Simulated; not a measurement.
Hs⁺ (Z = 108, 107 electrons); electrons: [Rn] 5f14 6d5 7s2 (high spin). Level of theory: scalar-relativistic Kohn-Sham, PBE, spin-polarised, spherical densities, finite nucleus. Computed with the in-house radial solver.

```
Z 108
configuration [Rn] 5f14 6d5 7s2
relativity scalar-relativistic
functional pbe,pbe
spin polarised
nucleus finite rms 5.9666 fm
c 137.035999084
```

Wanted: the radial spin density.

The curve integrates to 5 unpaired electrons, held by 6d (+5). Its largest value, 3.39 electrons/bohr, lies near r = 1.6 bohr. Regions of the opposite sign hold 0.013 electrons in all, from the polarisation of filled shells.

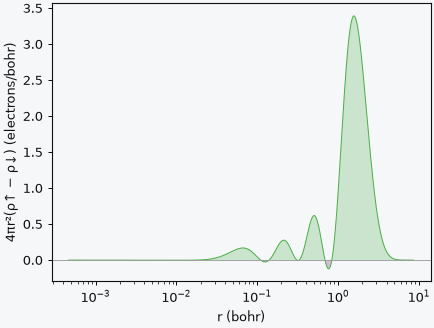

Cost: the run behind this took 0.35 s of wall time on one thread (processor not recorded).
